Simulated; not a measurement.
# Run report: BH$_{3}$, geometry relaxation

BH$_{3}$, computed with wB97X-V/def2-SVP, RKS.

The geometry comes from this level: PBE0-D4/def2-TZVP. Figures and captions count atoms from 1; the log counts them from 0 in places.

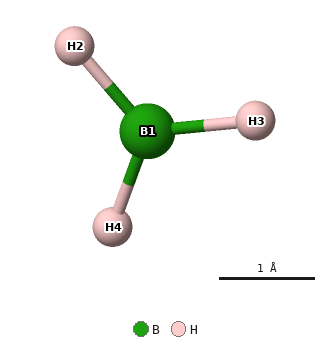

Figure 1. The structure as given in the input (ball-and-stick view, seen at a tilt; atoms are numbered from 1 in the order of the input).

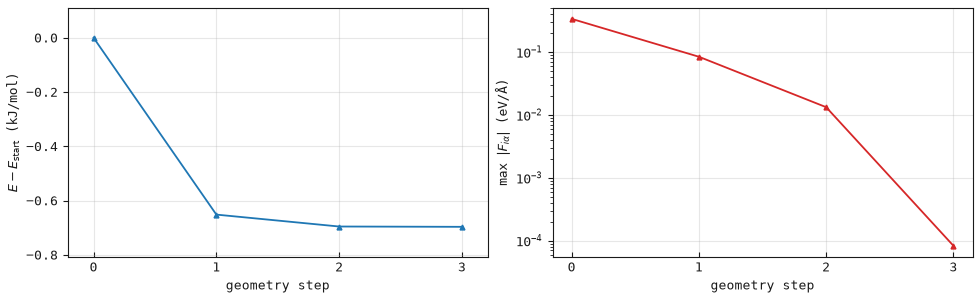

Figure 2. Progress of the relaxation, step by step (the first geometry is step 0 here and step 1 in the log). The largest moves after the best rigid fit, 0.014 Å, are those of H2, H3 and H4. B stays in place. Among the contacts that change: B1–H2 1.193 → 1.207 Å. Over 3 geometry steps the energy falls by 0.70 kJ/mol. Largest force component: 0.34 eV/Å at the start, under 0.0001 eV/Å at the end. (Atoms are counted from 1 in the order of the input.)

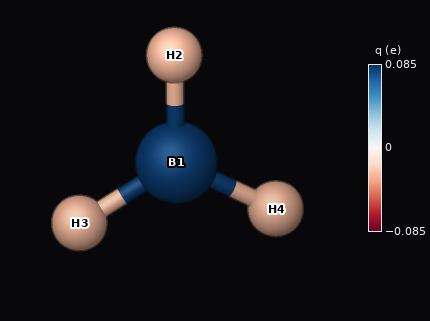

Figure 3. Mulliken charges, as the colour of each atom (ball-and-stick view, seen at a tilt; atoms are numbered from 1 in the order of the input). By element: B +0.08 and H −0.03 e.

These pictures come from the run below.

## Input
```yaml
crystal:
  periodic: [false, false, false]
  atoms:
    - {symbol: B, position_ang: [0.013900, -0.015100, -0.005100]}
    - {symbol: H, position_ang: [0.982200, 0.381700, 0.568800]}
    - {symbol: H, position_ang: [-0.276200, -1.171800, 0.043000]}
    - {symbol: H, position_ang: [-0.664400, 0.744900, -0.626900]}
basis:
  gaussian:
    orbitals: def2-SVP
magnetization:
  spin_polarized: false
hamiltonian:
  xc: {name: wB97X-V}
relax: {}
```

Launched with:
```bash
dft run run.yaml --threads 1 --pin off --max-ram 3480MiB --events-out events.jsonl --progress --plain --runs-dir runs
```

## The program's output
```
The last accepted step is kept in runs//last_step.txt (removed where the run ends without a failure and the disk answers)
Functional definition: wB97X-V
  name "wB97X-V"
  parameter omega = 0.3/bohr
  parameter cx = 0.167
  parameter cx1 = 0.603
  parameter cx2 = 1.194
  parameter css0 = 0.556
  parameter css1 = -0.257
  parameter cos0 = 1.219
  parameter cos1 = -1.850
  parameter b = 6.0
  parameter c = 0.01
  exchange = spin_sum(e_x_unif_sr(omega)*poly(b97_u_x, 1 - cx, cx1, cx2)) + cx*exact_x_sr(omega) + exact_x_lr(omega)
  correlation = spin_sum(e_c_pw_same_spin*poly(b97_u_same, css0, css1))
      + integral(e_c_pw_opposite_spin*poly(b97_u_opposite, cos0, cos1)) + vv10(b, c)
326 factors; integrals over basis functions are off by at most 3.8e-4 eV
109 factors; integrals over basis functions are off by at most 1.4e-6 eV
mean field evaluation 1: about -722.9930 eV, gradient 5.4e0 eV
mean field evaluation 2: about -723.1008 eV, gradient 1.1e0 eV
mean field evaluation 4: about -723.1065 eV, gradient 2.4e-1 eV
mean field evaluation 8: about -723.1067 eV, gradient 4.6e-4 eV
mean field -723.10674462 eV, -26.5736827256 hartree, gradient 2.0e-5 eV, S^2 0.000000; 0 other end points of the search recorded, 0 dependent functions left out
the calculation of the forces begins
reference -723.10674337 eV, -26.5736826795 hartree; 4, 4 occupied and 25, 25 virtual orbitals, 326 factors
relax step   1: F+E_penalty+E_count = -723.10674462 eV  Δ(F+E_penalty+E_count) = +0.000e0 eV  max|allowed force component| = 3.375e-1 eV/Å  Δτ_max = 0.0000 Å  (17 SCF iters, accepted)
these checks for a lower state are left out or cut short: starts, cluster_reference, orbital_swaps, neighbouring_geometries, increment
326 factors; integrals over basis functions are off by at most 3.9e-4 eV
109 factors; integrals over basis functions are off by at most 1.4e-6 eV
mean field -723.11350002 eV, -26.5739309817 hartree, gradient 1.8e-5 eV, S^2 0.000000; 0 other end points of the search recorded, 0 dependent functions left out
the calculation of the forces begins
reference -723.11349876 eV, -26.5739309356 hartree; 4, 4 occupied and 25, 25 virtual orbitals, 326 factors
relax step   2: F+E_penalty+E_count = -723.11350002 eV  Δ(F+E_penalty+E_count) = -6.755e-3 eV  max|allowed force component| = 8.424e-2 eV/Å  Δτ_max = 0.0104 Å  (19 SCF iters, accepted)
these checks for a lower state are left out or cut short: starts, cluster_reference, orbital_swaps, neighbouring_geometries, increment
326 factors; integrals over basis functions are off by at most 4.0e-4 eV
109 factors; integrals over basis functions are off by at most 1.4e-6 eV
mean field evaluation 16: about -723.1138 eV, gradient 1.8e-1 eV
mean field -723.11395517 eV, -26.5739477083 hartree, gradient 7.0e-5 eV, S^2 0.000000; 0 other end points of the search recorded, 0 dependent functions left out
the calculation of the forces begins
reference -723.11395392 eV, -26.5739476622 hartree; 4, 4 occupied and 25, 25 virtual orbitals, 326 factors
relax step   3: F+E_penalty+E_count = -723.11395517 eV  Δ(F+E_penalty+E_count) = -4.552e-4 eV  max|allowed force component| = 1.328e-2 eV/Å  Δτ_max = 0.0036 Å  (15 SCF iters, accepted)
these checks for a lower state are left out or cut short: starts, cluster_reference, orbital_swaps, neighbouring_geometries, increment
326 factors; integrals over basis functions are off by at most 4.0e-4 eV
109 factors; integrals over basis functions are off by at most 1.4e-6 eV
mean field -723.11396695 eV, -26.5739481413 hartree, gradient 5.3e-5 eV, S^2 0.000000; 0 other end points of the search recorded, 0 dependent functions left out
the calculation of the forces begins
reference -723.11396570 eV, -26.5739480952 hartree; 4, 4 occupied and 25, 25 virtual orbitals, 326 factors
relax step   4: F+E_penalty+E_count = -723.11396695 eV  Δ(F+E_penalty+E_count) = -1.178e-5 eV  max|allowed force component| = 8.276e-5 eV/Å  Δτ_max = 0.0011 Å  (14 SCF iters, accepted)
326 factors; integrals over basis functions are off by at most 4.0e-4 eV
109 factors; integrals over basis functions are off by at most 1.4e-6 eV
mean field evaluation 32: about -723.1140 eV, gradient 3.3e-3 eV
mean field -723.11396695 eV, -26.5739481413 hartree, gradient 5.3e-5 eV, S^2 0.000000; 1 other end points of the search recorded, 0 dependent functions left out
the calculation of the forces begins
reference -723.11396570 eV, -26.5739480952 hartree; 4, 4 occupied and 25, 25 virtual orbitals, 326 factors
Total energy: -723.11396570 eV, -26.5739480952 hartree
Atom 0 at     0.013877    -0.015077    -0.005056 Å, force    -0.000056     0.000014     0.000083 eV/Å
Atom 1 at     0.993544     0.386297     0.575512 Å, force     0.000033     0.000002    -0.000019 eV/Å
Atom 2 at    -0.279562    -1.185306     0.043556 Å, force     0.000014    -0.000022    -0.000027 eV/Å
Atom 3 at    -0.672359     0.753786    -0.634212 Å, force     0.000009     0.000006    -0.000036 eV/Å
Dipole moment:     0.000002    -0.000001    -0.000004 e Å
```

## Trajectory as extended XYZ (Å, eV, eV/Å), 4 frames, from step=1 to step=4
```
4
Properties=species:S:1:pos:R:3:forces:R:3 step=1 energy=-723.10675
B     0.0139   -0.0151   -0.0051    0.0001  -0.0002   0.0011
H     0.9822    0.3817    0.5688    0.2828   0.1155   0.1673
H    -0.2762   -1.1718    0.0430   -0.0844  -0.3375   0.0138
H    -0.6644    0.7449   -0.6269   -0.1985   0.2222  -0.1823
4
Properties=species:S:1:pos:R:3:forces:R:3 step=2 energy=-723.11350
B     0.0137   -0.0150   -0.0049    0.0020  -0.0007  -0.0026
H     0.9907    0.3851    0.5737    0.0701   0.0291   0.0428
H    -0.2787   -1.1819    0.0433   -0.0218  -0.0842   0.0044
H    -0.6703    0.7515   -0.6324   -0.0503   0.0558  -0.0446
4
Properties=species:S:1:pos:R:3:forces:R:3 step=3 energy=-723.11396
B     0.0145   -0.0153   -0.0059   -0.0090   0.0028   0.0133
H     0.9933    0.3863    0.5758    0.0038  -0.0006  -0.0039
H    -0.2797   -1.1852    0.0438    0.0028  -0.0019  -0.0044
H    -0.6725    0.7538   -0.6339    0.0024  -0.0003  -0.0049
4
Properties=species:S:1:pos:R:3:forces:R:3 step=4 energy=-723.11397
B     0.0139   -0.0151   -0.0051   -0.0001   0.0000   0.0001
H     0.9935    0.3863    0.5755    0.0000   0.0000   0.0000
H    -0.2796   -1.1853    0.0436    0.0000   0.0000   0.0000
H    -0.6724    0.7538   -0.6342    0.0000   0.0000   0.0000
```

## Summary

```tsv
quantity	value
outcome	converged
total energy	−26.573948 hartree
basis functions	29
largest force	0.000 eV/Å
SCF solution under orbital rotations	stable
dipole moment	0.00 D
hardware	1 thread of Arm Neoverse V1, 24 GiB of memory available, shared host
wall time	5.7 s
peak memory	0.096 GiB
```
